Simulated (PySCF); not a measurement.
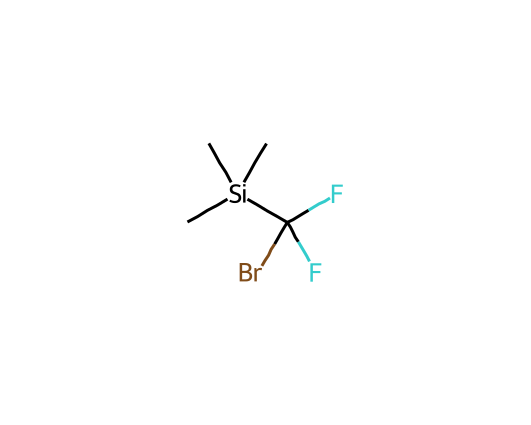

2D structure.

Question: Give its SMILES.

Answer: C[Si](C)(C)C(F)(F)Br

Question: What is the molecular formula?

Answer: C4H9BrF2Si.

The parts below concern this one geometry. Atoms keep their numbers from picture to picture. The computed structure is the end point of a PBE0-D3(BJ)/def2-SVP optimisation. No frequency run is at hand to confirm it as a minimum.

**NMR shielding**

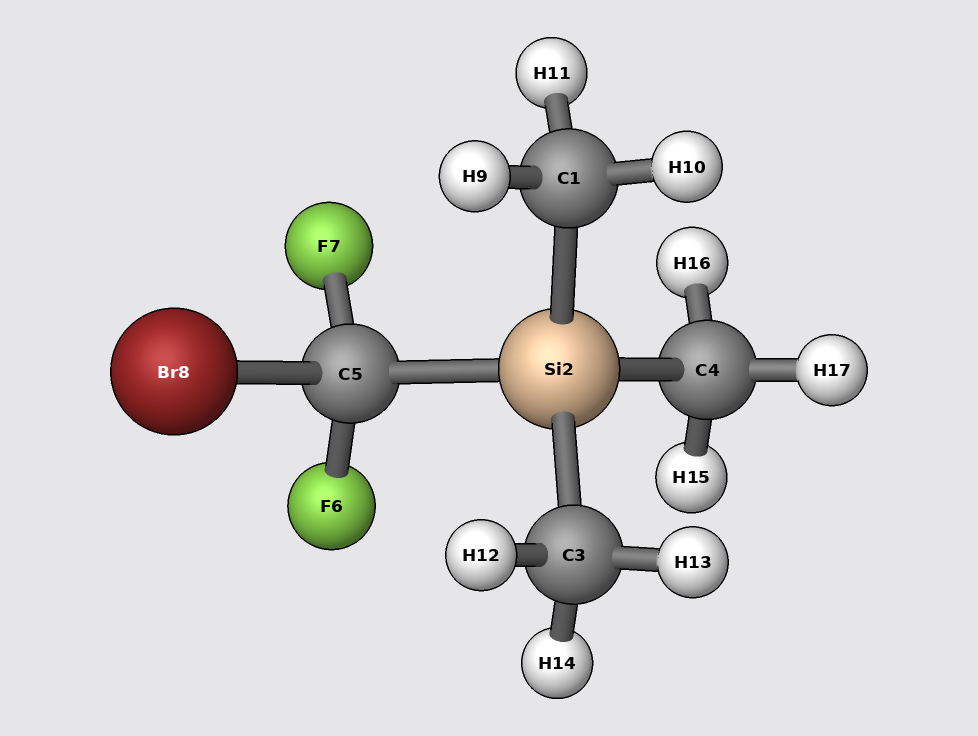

No frequency run is at hand to confirm it as a minimum. Method: GIAO ωB97X-D/pcSseg-1 NMR shielding, non-relativistic, IEF-PCM chloroform (PySCF 2.14.0). Principal shieldings σ11 ≤ σ22 ≤ σ33, span Ω = σ33 − σ11, skew κ = 3(σiso − σ22)/Ω.

Give the shielding tensors of the Si atoms.

```csv
atom,σ11,σ22,σ33,σiso,Ω,κ
Si2,326.9,342.8,345.9,338.5,19.0,−0.67
```

Shieldings and span in ppm.

**Levels of theory compared**

No frequency run is at hand to confirm it as a minimum. Program: PySCF 2.14.0.

At this fixed geometry, give HOMO–LUMO gap (eV), HOMO energy (eV) at these levels: CAM-B3LYP/def2-SVPD; CAM-B3LYP/def2-SVPD in chloroform (IEF-PCM); CAM-B3LYP/def2-SVPD in methanol (IEF-PCM); PBE0/pcSseg-1 in chloroform (IEF-PCM); PBE0/pcSseg-1 in methanol (IEF-PCM); WP04/pcSseg-1 in chloroform (IEF-PCM); ωB97X-D/pcSseg-1 in chloroform (IEF-PCM).

```
                                      level  HOMO–LUMO gap (eV)  HOMO energy (eV)
                        CAM-B3LYP/def2-SVPD                9.95             −9.55
CAM-B3LYP/def2-SVPD in chloroform (IEF-PCM)                9.95             −9.58
  CAM-B3LYP/def2-SVPD in methanol (IEF-PCM)                9.95             −9.60
      PBE0/pcSseg-1 in chloroform (IEF-PCM)                7.85             −8.20
        PBE0/pcSseg-1 in methanol (IEF-PCM)                7.85             −8.23
      WP04/pcSseg-1 in chloroform (IEF-PCM)                6.61             −9.36
   ωB97X-D/pcSseg-1 in chloroform (IEF-PCM)               11.52            −10.09
```

**Polarisability**

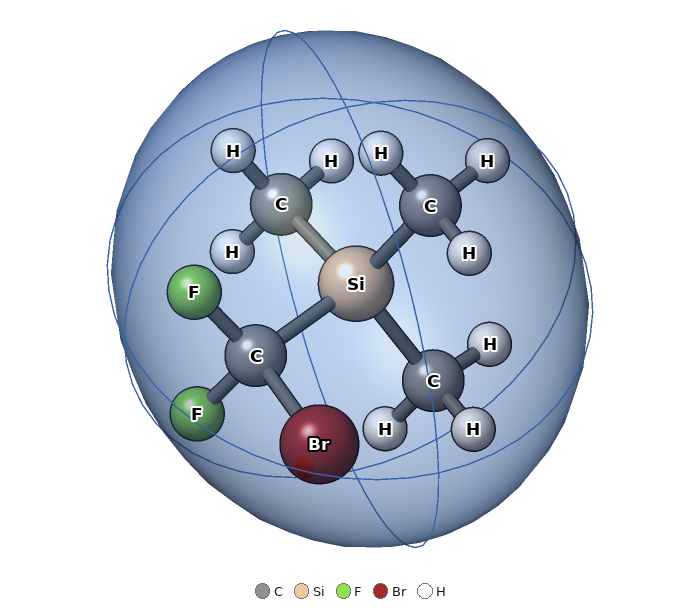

The ellipsoid shows the static dipole polarisability: its half-axes are proportional to the principal values. No frequency run is at hand to confirm it as a minimum. Level of theory: CAM-B3LYP/def2-SVPD in methanol (IEF-PCM) (PySCF 2.14.0).

Question: Give the principal values, the mean and the anisotropy.

Answer: Principal values 122.2, 125.4, 150.5 bohr³; mean 132.7 bohr³ (19.67 Å³); anisotropy 26.8 bohr³, so the longest axis is 1.23 times the shortest.

**Quadrupole coupling**

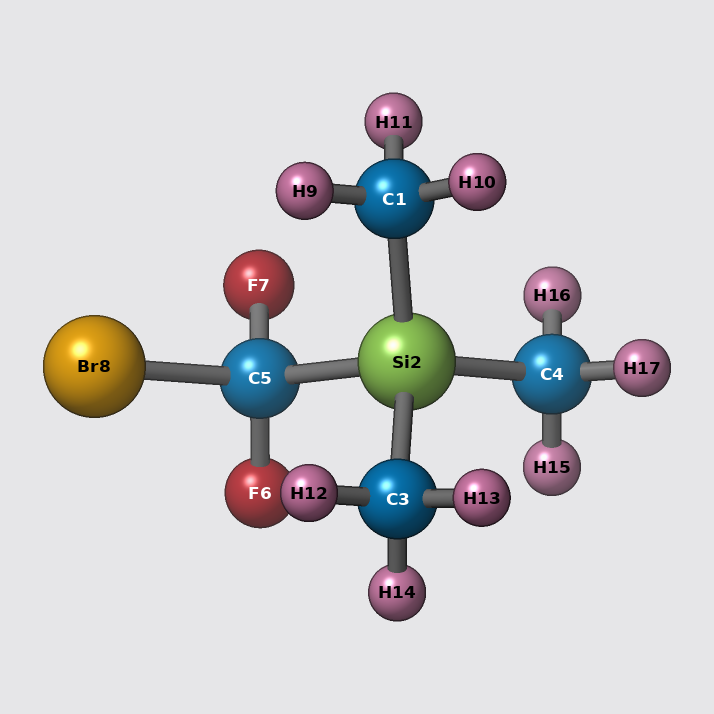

No frequency run is at hand to confirm it as a minimum. Electric field gradients from the ground-state density, PBE0/pcSseg-1 in chloroform (IEF-PCM) (PySCF 2.14.0), non-relativistic apart from any core potentials.

Give the largest field-gradient component, the quadrupole coupling constant and the asymmetry for 79Br at Br8 (Q = 313 mb), 2H at H9 (Q = 2.86 mb), 2H at H10 (Q = 2.86 mb).

```json
{"atom": "Br8", "V_zz (a.u.)": "7.008", "e²qQ/h (MHz)": "515.4", "η": "0.01"}
{"atom": "H9", "V_zz (a.u.)": "0.297", "e²qQ/h (MHz)": "0.200", "η": "0.01"}
{"atom": "H10", "V_zz (a.u.)": "0.296", "e²qQ/h (MHz)": "0.199", "η": "0.01"}
```

Wall time of the runs with 17 atoms in the input: WP04/pcSseg-1 NMR shielding, 52 s; PBE0/pcSseg-1 NMR shielding (2 runs), 52 to 55 s each; wB97X-D/pcSseg-1 NMR shielding, 69 s; TDDFT CAM-B3LYP/def2-SVPD (3 runs), 82 s to 1.7 min each; PBE0-D3(BJ)/def2-SVP geometry optimisation, 5.2 min. They ran on one thread (processor not recorded). Each time covers all that its run computed.
